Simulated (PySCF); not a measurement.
**Sc⁻: atomic calculation**

Sc⁻, configuration 1s2 2s2 2p6 3s2 3p6 3d2 4s2, multiplicity 3. Computed at this level: unrestricted LDA, ANO-RCC-VTZP, spin-free X2C-1e, Gaussian nucleus (PySCF).

## Log (extracts)
```
damping factor = 0
level_shift factor = 0
DIIS = <class 'pyscf.scf.diis.CDIIS'>
diis_start_cycle = 1
diis_space = 10
diis_damp = 0
SCF conv_tol = 1e-09
SCF conv_tol_grad = None
number electrons alpha = 12  beta = 10
XC functionals = LDA,VWN
    P. A. M. Dirac.,  Math. Proc. Cambridge Philos. Soc. 26, 376 (1930)
    F. Bloch.,  Z. Phys. 57, 545 (1929)
    S. H. Vosko, L. Wilk, and M. Nusair.,  Can. J. Phys. 58, 1200 (1980)
cycle= 1 E= -762.19975601474  delta_E= -0.017  |g|= 0.0331  |ddm|= 0.259
cycle= 2 E= -762.199223266327  delta_E= 0.000533  |g|= 0.0441  |ddm|= 0.0636
cycle= 3 E= -762.200016152553  delta_E= -0.000793  |g|= 0.0072  |ddm|= 0.051
cycle= 4 E= -762.200044514351  delta_E= -2.84e-05  |g|= 0.000681  |ddm|= 0.0097
cycle= 5 E= -762.200044867027  delta_E= -3.53e-07  |g|= 7.84e-05  |ddm|= 0.00119
cycle= 6 E= -762.200044871917  delta_E= -4.89e-09  |g|= 4.68e-06  |ddm|= 0.000137
cycle= 7 E= -762.200044871936  delta_E= -1.88e-11  |g|= 4.77e-08  |ddm|= 8.05e-06
converged SCF energy = -762.200044871936  <S^2> = 2.006048  2S+1 = 3.0040293
```

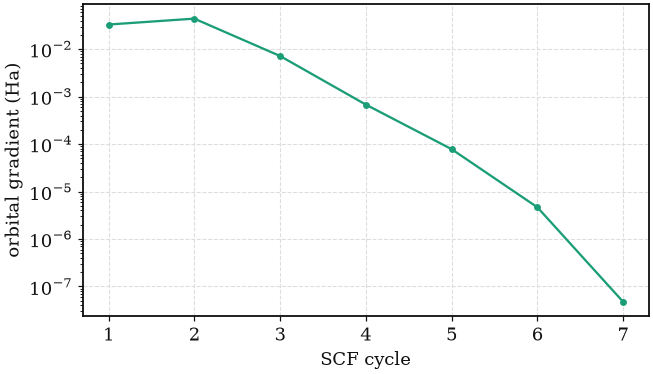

*Convergence: orbital gradient against the SCF cycle.*

The residual falls almost steadily, with no more than small rises or pauses. It goes from 0.033 to 4.8×10⁻⁸ in 7 steps.

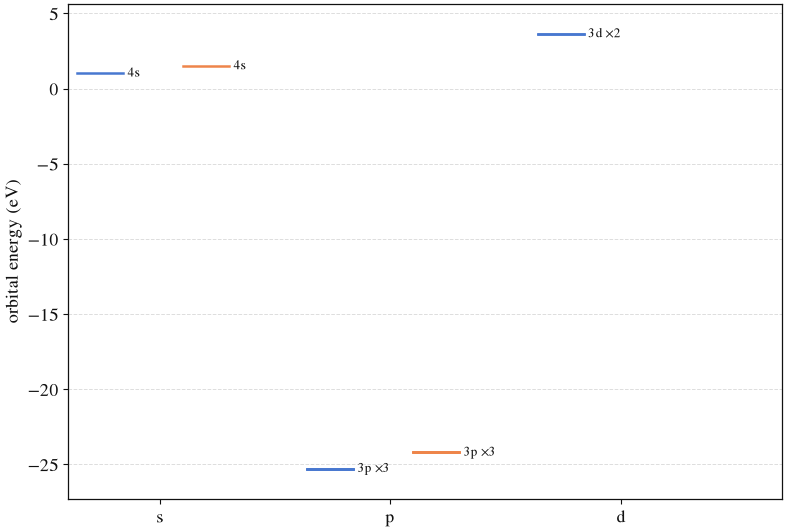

*Orbital energies of the mean field, from the top down to −25.3 eV, by angular momentum, α spin at the left of each column and β at the right; ×n counts the orbitals under one label. Empty levels that the record names by l alone aren't drawn.*

The highest filled orbital is 3d α at 3.63 eV, the lowest empty one p α at 3.31 eV. A filled level above zero isn't a property of the atom (see the remarks).

## Input
```python
from pyscf import gto, scf, dft, mp, cc
import basis_set_exchange as bse
mol = gto.M(atom="Sc 0 0 0", charge=-1, spin=2, symmetry="D2h",
            basis=gto.basis.parse(bse.get_basis("ANO-RCC-VTZP", elements=["Sc"], fmt="nwchem")),
            nucmod="G")
mf = dft.UKS(mol, xc="LDA,VWN").sfx2c1e()
mf.irrep_nelec = {'Ag': (5, 4), 'B1g': (1, 0), 'B1u': (2, 2), 'B2u': (2, 2), 'B3u': (2, 2)}
mf.kernel()
```

The script is an equivalent of what the driver set up; the driver started from orbitals of its own, so the log can be shorter than this script's would be, and it computed the properties (radii, ⟨L²⟩, response) afterwards. It held the occupations shell by shell, which the script's counts by irreducible representation don't always enforce.

## Key numbers

| quantity | value |
| --- | --- |
| outcome | converged; a filled orbital lies above zero |
| total energy | −762.200045 hartree |
| ⟨S²⟩ | 2.006 |
| ⟨L²⟩ | 12.00 |
| SCF iterations | 7 |
| hardware | 1 CPU thread, shared host |
| CPU time | 0.8 s (integrals apart) |

## Remarks

The highest filled orbital (3d, 3.63 eV) lies above zero. That is common for anions, where the functional's self-interaction leaves the outer electrons unbound; only the finite basis holds them, so such levels depend on it. The driver held the occupations shell by shell, and empty p levels lie below the filled 3d.
